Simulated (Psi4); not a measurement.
## Frequency calculation of GaCl (part 1 of 2)

- system: GaCl
- method: HF/cc-pVTZ, RHF, dispersion D3M(BJ) (Psi4 1.11)

The geometry comes from this level: GFN2-xTB.

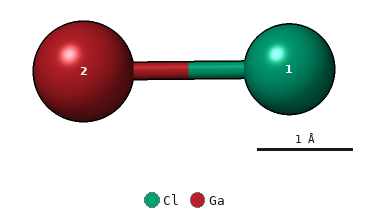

**Figure 1.** The structure as given in the input (ball-and-stick view, seen at a tilt; atoms are numbered from 1 in the order of the input). Sticks mark near contacts. Bond lengths as drawn: Cl–Ga 2.17 Å.

### Input (run.py)
```python
import psi4

psi4.set_memory('1600 MB')
psi4.set_num_threads(1)
psi4.core.set_output_file('psi4.out', False)

m = psi4.geometry("""
Cl     0.00000000     0.00000000     0.00000000
Ga     0.00000000     0.00000000     4.09806007
units au
""")

options = {'scf_type': 'df', 'diis_max_vecs': 20, 'rotational_symmetry_number': 1}
psi4.set_options(options)

E = psi4.frequencies("hf-d3mbj2b/cc-pVTZ")
print('E =', round(E, 9))
for k in ('ZPVE', 'ENTHALPY', 'GIBBS FREE ENERGY'):
    print(f'{k}: {psi4.variable(k):.8f} Eh')
```

Run on 1 thread of Intel Xeon @ 2.90GHz (Ice Lake), 16 GiB of memory available, shared host.

Run as:
```bash
python run.py
```

### The program's output
```
gradient() will perform analytic gradient computation.

   => Loading Basis Set <=

    Name: CC-PVTZ
    Role: ORBITAL
    Keyword: BASIS

   => HF-D3M(BJ): Empirical Dispersion <=

        s6 =       1.000000
        s8 =       0.713190
        a1 =       0.079541
        a2 =       3.627854

         ---------------------------------------------------------
                                   SCF
                              RHF Reference
                        1 Threads,   1525 MiB Core
         ---------------------------------------------------------

  ==> Geometry <==

    Molecular point group: c2v
    Full point group: C_inf_v

    Geometry (in Bohr), charge = 0, multiplicity = 1:

       Center              X                  Y                   Z               Mass
    ------------   -----------------  -----------------  -----------------  -----------------
         CL           0.000000000000     0.000000000000    -2.718732379997    34.968852682000
         GA           0.000000000000     0.000000000000     1.379327690003    68.925573500000

  Running in c2v symmetry.

  Rotational constants: A = ************  B =      0.15451  C =      0.15451 [cm^-1]
  Rotational constants: A = ************  B =   4632.21566  C =   4632.21566 [MHz]
  Nuclear repulsion =  128.597431711146214

  Charge       = 0
  Multiplicity = 1
  Electrons    = 48
  Nalpha       = 24
  Nbeta        = 24

  ==> Algorithm <==

  SCF Algorithm Type is DF.
  DIIS enabled.
  MOM disabled.
  Fractional occupation disabled.
  Guess Type is SAD.
  Energy threshold   = 1.00e-08
  Density threshold  = 1.00e-08
  Integral threshold = 1.00e-12

  ==> Primary Basis <==

  Basis Set: CC-PVTZ
    Blend: CC-PVTZ
    Number of shells: 27
    Number of basis functions: 77
    Number of Cartesian functions: 88
    Spherical Harmonics?: true
    Max angular momentum: 3

   => Loading Basis Set <=

    Name: (CC-PVTZ AUX)
    Role: JKFIT
    Keyword: DF_BASIS_SCF

  ==> Integral Setup <==

  DFHelper Memory: AOs need 0.017 GiB; user supplied 1.118 GiB.
  SCF_SUBTYPE=INCORE selected. In-core MEM_DF algorithm will be used.
  Using in-core AOs.

  ==> MemDFJK: Density-Fitted J/K Matrices <==

    J tasked:                   Yes
    K tasked:                   Yes
    wK tasked:                   No
    Memory [MiB]:              1144
    Algorithm:                 Core
    Schwarz Cutoff:           1E-12
    Mask sparsity (%):       0.0000
    Fitting Condition:        1E-10

   => Auxiliary Basis Set <=

  Basis Set: (CC-PVTZ AUX)
    Blend: CC-PVTZ-JKFIT
    Number of shells: 88
    Number of basis functions: 328
    Number of Cartesian functions: 414
    Spherical Harmonics?: true
    Max angular momentum: 4

  Minimum eigenvalue in the overlap matrix is 3.0224415616E-03.
  Reciprocal condition number of the overlap matrix is 8.6174865929E-04.
    Using symmetric orthogonalization.

  ==> Pre-Iterations <==

  SCF Guess: Superposition of Atomic Densities via on-the-fly atomic UHF (no occupation information).

   -------------------------
    Irrep   Nso     Nmo
   -------------------------
     A1        34      34
     A2         7       7
     B1        18      18
     B2        18      18
   -------------------------
    Total      77      77
   -------------------------

  ==> Iterations <==

                           Total Energy        Delta E     RMS |[F,P]|

   @DF-RHF iter SAD: -2378.21644695242230   -2.37822e+03   0.00000e+00
   @DF-RHF iter   1: -2381.95870957976194   -3.74226e+00   4.09030e-02 ADIIS/DIIS
   @DF-RHF iter   2: -2382.56728663336435   -6.08577e-01   3.01374e-02 ADIIS/DIIS
   @DF-RHF iter   3: -2382.93275186577512   -3.65465e-01   4.07221e-03 ADIIS/DIIS
   @DF-RHF iter   4: -2382.94049235151624   -7.74049e-03   2.68373e-04 ADIIS/DIIS
   @DF-RHF iter   5: -2382.94061056275132   -1.18211e-04   1.00400e-04 ADIIS/DIIS
   @DF-RHF iter   6: -2382.94062199733662   -1.14346e-05   1.96635e-05 DIIS
   @DF-RHF iter   7: -2382.94062359861528   -1.60128e-06   6.24504e-06 DIIS
   @DF-RHF iter   8: -2382.94062374804480   -1.49430e-07   1.52137e-06 DIIS
   @DF-RHF iter   9: -2382.94062375515296   -7.10816e-09   4.80651e-07 DIIS
   @DF-RHF iter  10: -2382.94062375576505   -6.12090e-10   6.58571e-08 DIIS
   @DF-RHF iter  11: -2382.94062375577687   -1.18234e-11   1.07071e-08 DIIS
   @DF-RHF iter  12: -2382.94062375577596    9.09495e-13   1.54034e-09 DIIS
  Energy and wave function converged.

  ==> Post-Iterations <==

    Orbital Energies [Eh]
    ---------------------

    Doubly Occupied:

       1A1  -378.834608     2A1  -104.802746     3A1   -48.184590
       1B2   -42.510563     1B1   -42.510563     4A1   -42.509516
       5A1   -10.529700     6A1    -7.995778     2B2    -7.995042
       2B1    -7.995042     7A1    -6.414053     3B2    -4.503436
       3B1    -4.503436     8A1    -4.499789     9A1    -1.218616
       1A2    -1.216706    10A1    -1.216706     4B1    -1.212293
       4B2    -1.212293    11A1    -1.053089    12A1    -0.548240
       5B1    -0.450974     5B2    -0.450974    13A1    -0.347325

    Virtual:

       6B2     0.035033     6B1     0.035033    14A1     0.116514
      15A1     0.162684     2A2     0.291861    16A1     0.291861
       7B2     0.298649     7B1     0.298649    17A1     0.308295
       8B2     0.344296     8B1     0.344296    18A1     0.377982
       9B2     0.539047     9B1     0.539047    19A1     0.568461
      20A1     0.678563     3A2     0.678563    10B2     0.762063
      10B1     0.762063    21A1     0.779097    11B2     1.025904
      11B1     1.025904     4A2     1.070173    22A1     1.070173
      23A1     1.083631     5A2     1.135171    24A1     1.135171
      12B1     1.169567    12B2     1.169567    25A1     1.235551
      13B2     1.297746    13B1     1.297746    26A1     1.321635
      27A1     1.621992    14B1     2.209134    14B2     2.209134
       6A2     2.289142    28A1     2.289142    15B1     2.344436
      15B2     2.344436    29A1     2.385709    16B2     2.433021
      16B1     2.433021     7A2     2.473480    30A1     2.473480
      31A1     2.476575    17B2     2.630573    17B1     2.630573
      18B1     2.779016    18B2     2.779016    32A1     2.783823
      33A1     3.452115    34A1     5.286534

    Final Occupation by Irrep:
             A1    A2    B1    B2
    DOCC [    13,    1,    5,    5 ]
    NA   [    13,    1,    5,    5 ]
    NB   [    13,    1,    5,    5 ]

  @DF-RHF Final Energy: -2382.94062375577596

   => Energetics <=

    Nuclear Repulsion Energy =            128.5974317111462142
    One-Electron Energy =               -3577.5207173156986755
    Two-Electron Energy =                1066.0442800223311224
    Total Energy =                      -2382.9406237557759596

Computation Completed

Properties will be evaluated at   0.000000,   0.000000,   0.000000 [a0]

Properties computed using the SCF density matrix

 Multipole Moments:

 ------------------------------------------------------------------------------------
     Multipole            Electronic (a.u.)      Nuclear  (a.u.)        Total (a.u.)
 ------------------------------------------------------------------------------------

 L = 1.  Multiply by 2.5417464519 to convert [e a0] to [Debye]
 Dipole X            :          0.0000000            0.0000000            0.0000000
 Dipole Y            :          0.0000000            0.0000000            0.0000000
 Dipole Z            :          4.2490435           -3.4592921            0.7897514
 Magnitude           :                                                    0.7897514

 ------------------------------------------------------------------------------------

	total time  =          7 seconds =       0.12 minutes

         ------------------------------------------------------------
                                   SCF GRAD
         ------------------------------------------------------------

  ==> Geometry <==

    Molecular point group: c2v
    Full point group: C_inf_v

    Geometry (in Bohr), charge = 0, multiplicity = 1:

       Center              X                  Y                   Z               Mass
    ------------   -----------------  -----------------  -----------------  -----------------
         CL           0.000000000000     0.000000000000    -2.718732379997    34.968852682000
         GA           0.000000000000     0.000000000000     1.379327690003    68.925573500000

  Nuclear repulsion =  128.597431711146214

  ==> Basis Set <==

  Basis Set: CC-PVTZ
    Blend: CC-PVTZ
    Number of shells: 27
    Number of basis functions: 77
    Number of Cartesian functions: 88
    Spherical Harmonics?: true
    Max angular momentum: 3

  ==> DFJKGrad: Density-Fitted SCF Gradients <==

    Gradient:                    1
    J tasked:                  Yes
    K tasked:                  Yes
    wK tasked:                  No
    Integrals threads:           1
    Memory [MiB]:             1144
    Schwarz Cutoff:          1E-12
    Fitting Condition:       1E-10

   => Auxiliary Basis Set <=

  Basis Set: (CC-PVTZ AUX)
    Blend: CC-PVTZ-JKFIT
    Number of shells: 88
    Number of basis functions: 328
    Number of Cartesian functions: 414
    Spherical Harmonics?: true
    Max angular momentum: 4

  -Total Gradient:
     Atom            X                  Y                   Z
    ------   -----------------  -----------------  -----------------
       1        0.000000000000    -0.000000000000    -0.030591234081
       2        0.000000000000     0.000000000000     0.030591234132

	total time  =          3 seconds =       0.05 minutes

  Based on options and gradient (rms=1.77E-02), recommend projecting translations and not projecting rotations.
hessian() will perform analytic frequency computation.

   => Loading Basis Set <=

    Name: CC-PVTZ
    Role: ORBITAL
    Keyword: BASIS

   => HF-D3M(BJ): Empirical Dispersion <=

        s6 =       1.000000
        s8 =       0.713190
        a1 =       0.079541
        a2 =       3.627854

         ---------------------------------------------------------
                                   SCF
                              RHF Reference
                        1 Threads,   1525 MiB Core
         ---------------------------------------------------------

  ==> Geometry <==

    Molecular point group: c2v
    Full point group: C_inf_v

    Geometry (in Bohr), charge = 0, multiplicity = 1:

       Center              X                  Y                   Z               Mass
    ------------   -----------------  -----------------  -----------------  -----------------
         CL           0.000000000000     0.000000000000    -2.718732379997    34.968852682000
         GA           0.000000000000     0.000000000000     1.379327690003    68.925573500000

  Running in c2v symmetry.

  Rotational constants: A = ************  B =      0.15451  C =      0.15451 [cm^-1]
  Rotational constants: A = ************  B =   4632.21566  C =   4632.21566 [MHz]
  Nuclear repulsion =  128.597431711146214

  Charge       = 0
  Multiplicity = 1
  Electrons    = 48
  Nalpha       = 24
  Nbeta        = 24

  ==> Algorithm <==

  SCF Algorithm Type is DF.
  DIIS enabled.
  MOM disabled.
  Fractional occupation disabled.
  Guess Type is SAD.
  Energy threshold   = 1.00e-08
  Density threshold  = 1.00e-08
  Integral threshold = 1.00e-12

  ==> Primary Basis <==

  Basis Set: CC-PVTZ
    Blend: CC-PVTZ
    Number of shells: 27
    Number of basis functions: 77
    Number of Cartesian functions: 88
    Spherical Harmonics?: true
    Max angular momentum: 3

   => Loading Basis Set <=

    Name: (CC-PVTZ AUX)
    Role: JKFIT
    Keyword: DF_BASIS_SCF

  ==> Integral Setup <==

  DFHelper Memory: AOs need 0.017 GiB; user supplied 1.118 GiB.
  SCF_SUBTYPE=INCORE selected. In-core MEM_DF algorithm will be used.
  Using in-core AOs.

  ==> MemDFJK: Density-Fitted J/K Matrices <==

    J tasked:                   Yes
    K tasked:                   Yes
    wK tasked:                   No
    Memory [MiB]:              1144
    Algorithm:                 Core
    Schwarz Cutoff:           1E-12
    Mask sparsity (%):       0.0000
    Fitting Condition:        1E-10

   => Auxiliary Basis Set <=

  Basis Set: (CC-PVTZ AUX)
    Blend: CC-PVTZ-JKFIT
    Number of shells: 88
    Number of basis functions: 328
    Number of Cartesian functions: 414
    Spherical Harmonics?: true
    Max angular momentum: 4

  Minimum eigenvalue in the overlap matrix is 3.0224415616E-03.
  Reciprocal condition number of the overlap matrix is 8.6174865929E-04.
    Using symmetric orthogonalization.

  ==> Pre-Iterations <==

  SCF Guess: Superposition of Atomic Densities via on-the-fly atomic UHF (no occupation information).

   -------------------------
    Irrep   Nso     Nmo
   -------------------------
     A1        34      34
     A2         7       7
     B1        18      18
     B2        18      18
   -------------------------
    Total      77      77
   -------------------------

  ==> Iterations <==

                           Total Energy        Delta E     RMS |[F,P]|

   @DF-RHF iter SAD: -2378.21644695242230   -2.37822e+03   0.00000e+00
   @DF-RHF iter   1: -2381.95870957976194   -3.74226e+00   4.09030e-02 ADIIS/DIIS
   @DF-RHF iter   2: -2382.56728663336435   -6.08577e-01   3.01374e-02 ADIIS/DIIS
   @DF-RHF iter   3: -2382.93275186577512   -3.65465e-01   4.07221e-03 ADIIS/DIIS
   @DF-RHF iter   4: -2382.94049235151624   -7.74049e-03   2.68373e-04 ADIIS/DIIS
   @DF-RHF iter   5: -2382.94061056275132   -1.18211e-04   1.00400e-04 ADIIS/DIIS
   @DF-RHF iter   6: -2382.94062199733662   -1.14346e-05   1.96635e-05 DIIS
   @DF-RHF iter   7: -2382.94062359861528   -1.60128e-06   6.24504e-06 DIIS
   @DF-RHF iter   8: -2382.94062374804480   -1.49430e-07   1.52137e-06 DIIS
   @DF-RHF iter   9: -2382.94062375515296   -7.10816e-09   4.80651e-07 DIIS
   @DF-RHF iter  10: -2382.94062375576505   -6.12090e-10   6.58571e-08 DIIS
   @DF-RHF iter  11: -2382.94062375577687   -1.18234e-11   1.07071e-08 DIIS
   @DF-RHF iter  12: -2382.94062375577596    9.09495e-13   1.54034e-09 DIIS
  Energy and wave function converged.

  ==> Post-Iterations <==

    Orbital Energies [Eh]
    ---------------------

    Doubly Occupied:
```

Cost: the Psi4 run behind this (2 atoms in its input) took 39 s of wall time on one thread of Intel Xeon Platinum 8375C (Ice Lake). The machine was shared with other jobs, which can slow a run.
